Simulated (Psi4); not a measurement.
# Property calculation, with input and output: GeF₄

System: GeF₄.
Method: M06-2X/def2-SVP, RKS (Psi4 1.11).

The geometry comes from this level: PBE0-D4/def2-TZVP.

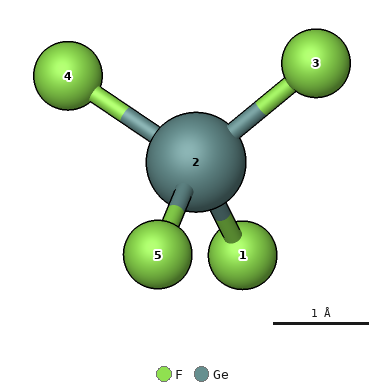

Fig. 1: The structure (ball-and-stick view, seen at a tilt; atoms are numbered from 1 in the order of the input). Sticks mark near contacts. Bond lengths as drawn: F–Ge 1.69 Å.

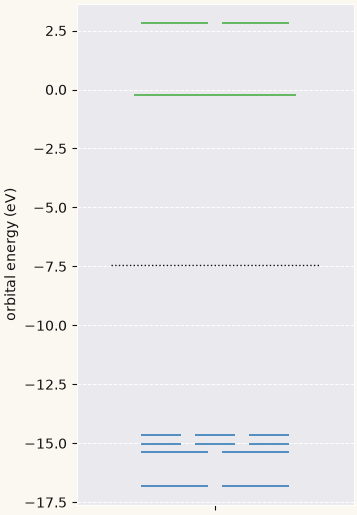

Fig. 2: Orbital energies near the frontier; the dotted line parts filled from empty levels, and levels within 0.02 eV of each other stand side by side. Highest filled −14.64 eV, lowest empty −0.24 eV, 14.40 eV apart.

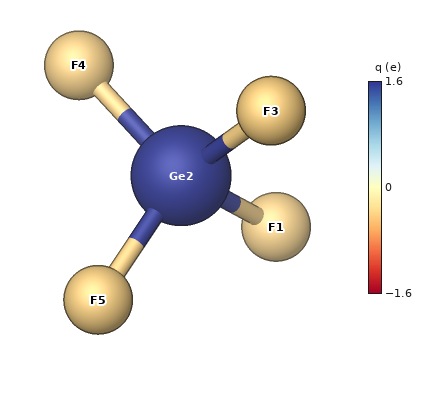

Fig. 3: Mulliken charges, as the colour of each atom (ball-and-stick view, seen at a tilt; atoms are numbered from 1 in the order of the input; Mulliken charges depend strongly on the basis). By element: F −0.39 and Ge +1.57 e.

The input that produced these results follows, with the program's output.

The input (job.py):
```python
import psi4

psi4.set_memory('1600 MB')
psi4.set_num_threads(1)
psi4.core.set_output_file('run.log', False)

mol = psi4.geometry("""
0 1
F     -0.85884273     0.18037436     3.07363954
Ge     0.00000000     0.00000000     0.00000000
F      2.41539124    -2.07032725    -0.31152135
F     -2.48699296    -0.99392035    -1.74484082
F      0.93044445     2.88389214    -1.01727737
units bohr
symmetry c1
""")

options = {'basis': 'def2-SVP', 'puream': True, 'scf_type': 'pk', 'dft_radial_points': 99, 'dft_spherical_points': 590}
psi4.set_options(options)

e, wfn = psi4.energy("M06-2X", molecule=mol, return_wfn=True)
psi4.oeprop(wfn, "DIPOLE", "QUADRUPOLE", "MULLIKEN_CHARGES", "LOWDIN_CHARGES", title="M06-2X")
print(f'M06-2X energy: {e:.10f} Eh')
```

Launched with:
```bash
python job.py
```

The program's output:
```
=> Loading Basis Set <=

    Name: DEF2-SVP
    Role: ORBITAL
    Keyword: BASIS

         ---------------------------------------------------------
                                   SCF
                              RKS Reference
                        1 Threads,   1525 MiB Core
         ---------------------------------------------------------

  ==> Geometry <==

    Molecular point group: c1
    Full point group: C1

    Geometry (in Bohr), charge = 0, multiplicity = 1:

       Center              X                  Y                   Z               Mass
    ------------   -----------------  -----------------  -----------------  -----------------
         F           -0.858842730000     0.180371964841     3.073639540000    18.998403162730
         GE           0.000000000000    -0.000002395159     0.000000000000    73.921177761000
         F            2.415391240000    -2.070329645159    -0.311521350000    18.998403162730
         F           -2.486992960000    -0.993922745159    -1.744840820000    18.998403162730
         F            0.930444450000     2.883889744841    -1.017277370000    18.998403162730

  Running in c1 symmetry.

  Rotational constants: A =      0.11630  B =      0.11630  C =      0.11629 [cm^-1]
  Rotational constants: A =   3486.59285  B =   3486.50576  C =   3486.34846 [MHz]
  Nuclear repulsion =  453.504144991103203

  Charge       = 0
  Multiplicity = 1
  Electrons    = 68
  Nalpha       = 34
  Nbeta        = 34

  ==> Algorithm <==

  SCF Algorithm Type is PK.
  DIIS enabled.
  MOM disabled.
  Fractional occupation disabled.
  Guess Type is SAD.
  Energy threshold   = 1.00e-06
  Density threshold  = 1.00e-06
  Integral threshold = 1.00e-12

  ==> Primary Basis <==

  Basis Set: DEF2-SVP
    Blend: DEF2-SVP
    Number of shells: 36
    Number of basis functions: 88
    Number of Cartesian functions: 95
    Spherical Harmonics?: true
    Max angular momentum: 2

  ==> DFT Potential <==

   => LibXC <=

    Version 7.1.2

   => Composite Functional: M06-2X <=

    Deriv               =              1
    GGA                 =           TRUE
    Meta                =           TRUE

    Exchange Hybrid     =           TRUE
    MP2 Hybrid          =          FALSE

   => Exchange Functionals <=

    1.0000   XC_HYB_MGGA_X_M06_2X

   => Exact (HF) Exchange <=

    0.5400               HF

   => Correlation Functionals <=

    1.0000   XC_MGGA_C_M06_2X

   => LibXC Density Thresholds  <==

    XC_MGGA_C_M06_2X:  1.00E-12
    XC_HYB_MGGA_X_M06_2X:  1.00E-15

   => Molecular Quadrature <=

    Radial Scheme          =       TREUTLER
    Pruning Scheme         =           NONE
    Nuclear Scheme         =       TREUTLER

    Blocking Scheme        =         OCTREE
    BS radius alpha        =              1
    Pruning alpha          =              1
    Radial Points          =             99
    Spherical Points       =            590
    Total Points           =         280845
    Total Blocks           =           2112
    Max Points             =            256
    Max Functions          =             85
    Weights Tolerance      =       1.00E-15

  ==> Integral Setup <==

  Using in-core PK algorithm.
   Calculation information:
      Number of atoms:                   5
      Number of AO shells:              36
      Number of primitives:             78
      Number of atomic orbitals:        95
      Number of basis functions:        88

      Integral cutoff                 1.00e-12
      Number of threads:                 1

  Performing in-core PK
  Using 15338972 doubles for integral storage.
  We computed 184560 shell quartets total.
  Whereas there are 222111 unique shell quartets.

  ==> DiskJK: Disk-Based J/K Matrices <==

    J tasked:                  Yes
    K tasked:                  Yes
    wK tasked:                  No
    Memory [MiB]:              457
    Schwarz Cutoff:          1E-12

  Cached 50.0% of DFT collocation blocks in 0.581 [GiB].

  Minimum eigenvalue in the overlap matrix is 3.9007286660E-02.
  Reciprocal condition number of the overlap matrix is 1.2216602595E-02.
    Using symmetric orthogonalization.

  ==> Pre-Iterations <==

  SCF Guess: Superposition of Atomic Densities via on-the-fly atomic UHF (no occupation information).

   -------------------------
    Irrep   Nso     Nmo
   -------------------------
     A         88      88
   -------------------------
    Total      88      88
   -------------------------

  ==> Iterations <==

                        Total Energy        Delta E     RMS |[F,P]|

   @RKS iter SAD: -2471.89083549763745   -2.47189e+03   0.00000e+00
   @RKS iter   1: -2474.88620580917450   -2.99537e+00   2.51223e-02 DIIS/ADIIS
   @RKS iter   2: -2474.98445528410411   -9.82495e-02   2.70866e-02 DIIS/ADIIS
   @RKS iter   3: -2475.81731338277905   -8.32858e-01   1.16505e-03 DIIS/ADIIS
   @RKS iter   4: -2475.81896051285776   -1.64713e-03   8.88280e-04 DIIS/ADIIS
   @RKS iter   5: -2475.82089868866478   -1.93818e-03   3.74368e-05 DIIS
   @RKS iter   6: -2475.82090421146040   -5.52280e-06   6.29056e-06 DIIS
   @RKS iter   7: -2475.82090443577499   -2.24315e-07   1.50824e-06 DIIS
   @RKS iter   8: -2475.82090444727419   -1.14992e-08   7.95518e-08 DIIS
  Energy and wave function converged.

  ==> Post-Iterations <==

   Electrons on quadrature grid:
      Ntotal   =   67.9999981128 ; deviation = -1.887e-06

    Orbital Energies [Eh]
    ---------------------

    Doubly Occupied:

       1A   -401.095712     2A    -50.635383     3A    -45.176061
       4A    -45.176060     5A    -45.176060     6A    -25.282603
       7A    -25.282543     8A    -25.282514     9A    -25.282498
      10A     -6.641410    11A     -4.807869    12A     -4.807869
      13A     -4.807868    14A     -1.559421    15A     -1.559419
      16A     -1.559419    17A     -1.543914    18A     -1.543913
      19A     -1.357790    20A     -1.313576    21A     -1.313567
      22A     -1.313560    23A     -0.708878    24A     -0.618229
      25A     -0.618222    26A     -0.618219    27A     -0.564320
      28A     -0.564318    29A     -0.551748    30A     -0.551742
      31A     -0.551737    32A     -0.538093    33A     -0.538089
      34A     -0.538083

    Virtual:

      35A     -0.008805    36A      0.104123    37A      0.104137
      38A      0.104138    39A      0.204185    40A      0.354655
      41A      0.354668    42A      0.354670    43A      0.509175
      44A      0.509180    45A      0.683754    46A      0.683758
      47A      0.683767    48A      1.243354    49A      1.243361
      50A      1.243369    51A      1.247388    52A      1.247389
      53A      1.247400    54A      1.292761    55A      1.346655
      56A      1.346669    57A      1.382416    58A      1.382431
      59A      1.382458    60A      1.734629    61A      1.734719
      62A      1.734764    63A      1.858982    64A      2.253563
      65A      2.253578    66A      2.253582    67A      2.418426
      68A      2.418440    69A      3.070848    70A      3.070961
      71A      3.070997    72A      3.111645    73A      3.111666
      74A      3.111674    75A      3.114300    76A      3.114307
      77A      3.139684    78A      3.139718    79A      3.139746
      80A      3.224293    81A      3.224316    82A      3.224331
      83A      3.292696    84A      3.396057    85A      3.396072
      86A      3.669758    87A      3.669793    88A      3.669795

    Final Occupation by Irrep:
              A
    DOCC [    34 ]
    NA   [    34 ]
    NB   [    34 ]

  @RKS Final Energy: -2475.82090444727419

   => Energetics <=

    Nuclear Repulsion Energy =            453.5041449911032032
    One-Electron Energy =               -4353.7029562515817815
    Two-Electron Energy =                1481.7685824311436136
    DFT Exchange-Correlation Energy =     -57.3906756179387685
    Empirical Dispersion Energy =           0.0000000000000000
    VV10 Nonlocal Energy =                  0.0000000000000000
    Total Energy =                      -2475.8209044472732785

Computation Completed

Properties will be evaluated at   0.000000,   0.000000,   0.000000 [a0]

Properties computed using the SCF density matrix

 Multipole Moments:

 ------------------------------------------------------------------------------------
     Multipole            Electronic (a.u.)      Nuclear  (a.u.)        Total (a.u.)
 ------------------------------------------------------------------------------------

 L = 1.  Multiply by 2.5417464519 to convert [e a0] to [Debye]
 Dipole X            :         -0.0000589            0.0000000           -0.0000589
 Dipole Y            :          0.0000681            0.0000072            0.0000753
 Dipole Z            :         -0.0000263           -0.0000000           -0.0000263
 Magnitude           :                                                    0.0000992

 ------------------------------------------------------------------------------------

	total time  =         11 seconds =       0.18 minutes

Properties will be evaluated at   0.000000,   0.000000,   0.000000 [a0]

Properties computed using the M06-2X density matrix

 Multipole Moments:

 ------------------------------------------------------------------------------------
     Multipole            Electronic (a.u.)      Nuclear  (a.u.)        Total (a.u.)
 ------------------------------------------------------------------------------------

 L = 1.  Multiply by 2.5417464519 to convert [e a0] to [Debye]
 Dipole X            :         -0.0000589            0.0000000           -0.0000589
 Dipole Y            :          0.0000681            0.0000072            0.0000753
 Dipole Z            :         -0.0000263           -0.0000000           -0.0000263
 Magnitude           :                                                    0.0000992

 L = 2.  Multiply by 1.3450342976 to convert [e a0^2] to [Debye ang]
 Quadrupole XX       :       -150.7401788          122.6032788          -28.1369000
 Quadrupole XY       :          0.0037271           -0.0035025            0.0002247
 Quadrupole XZ       :         -0.0060520            0.0060106           -0.0000415
 Quadrupole YY       :       -150.7486988          122.6115123          -28.1371864
 Quadrupole YZ       :          0.0012262           -0.0011566            0.0000696
 Quadrupole ZZ       :       -150.7499368          122.6126548          -28.1372820
 Traceless XX        :          0.0060926           -0.0058698            0.0002228
 Traceless YY        :         -0.0024273            0.0023637           -0.0000636
 Traceless ZZ        :         -0.0036653            0.0035061           -0.0001592

 ------------------------------------------------------------------------------------
  Mulliken Charges: (a.u.)
   Center  Symbol    Alpha    Beta     Spin     Total
       1     F     4.69619  4.69619  0.00000 -0.39237
       2    GE    15.21528 15.21528  0.00000  1.56944
       3     F     4.69620  4.69620  0.00000 -0.39239
       4     F     4.69616  4.69616  0.00000 -0.39232
       5     F     4.69618  4.69618  0.00000 -0.39235

   Total alpha = 34.00000, Total beta = 34.00000, Total charge =  0.00000

  Lowdin Charges: (a.u.)
   Center  Symbol    Alpha    Beta     Spin     Total
       1     F     4.59364  4.59364  0.00000 -0.18728
       2    GE    15.62545 15.62545  0.00000  0.74909
       3     F     4.59364  4.59364  0.00000 -0.18727
       4     F     4.59363  4.59363  0.00000 -0.18726
       5     F     4.59364  4.59364  0.00000 -0.18728

  Total alpha = 34.00000, Total beta = 34.00000, Total charge =  0.00000
```

Standard output:
```
M06-2X energy: -2475.8209044473 Eh
```

Results in brief:

```json
{"quantity": "outcome", "value": "converged"}
{"quantity": "total energy", "value": "−2475.820904 hartree"}
{"quantity": "basis functions", "value": "88"}
{"quantity": "HOMO", "value": "−14.64 eV"}
{"quantity": "LUMO", "value": "−0.24 eV"}
{"quantity": "dipole moment", "value": "0.00 D"}
{"quantity": "hardware", "value": "1 thread of Intel Xeon (Granite Rapids), 12 GiB of memory available, shared host"}
{"quantity": "wall time", "value": "13 s"}
{"quantity": "peak memory", "value": "0.95 GiB"}
```
